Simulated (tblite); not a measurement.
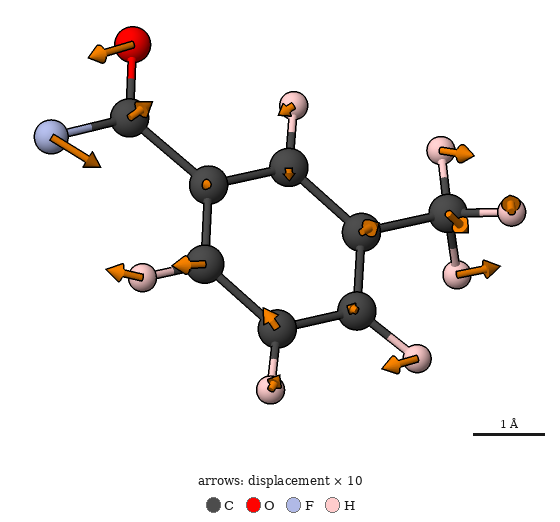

A relaxation of C8H7FO. The starting structure is drawn; orange arrows show the displacements, 10 times their true length. The two geometries are superimposed by the best rigid fit.

Style: ball-and-stick. Shown at a tilt.

These are results of GFN2-xTB geometry optimisation, gas phase (tblite), not measurements. 

Describe the change and its energy.

Answer. The F atom moves most after the best rigid fit: 0.085 Å. Largest moves by element: F 0.085 Å, O 0.082 Å, H 0.068 Å, C 0.057 Å. Among the contacts that change: C–O 1.260 → 1.185 Å, C–H 1.127 → 1.089 Å, C–C 1.374 → 1.394 Å, C–C 1.477 → 1.461 Å. Among the angles between lasting bonds that change: C–C–O 122.1° → 129.3°, C–C–F 117.9° → 112.3°, H–C–H 113.7° → 108.8°. After 28 geometry steps the energy has fallen by 0.402 eV. The run took 0.19 s on 1 thread of Arm Neoverse V1, with other jobs on the host.
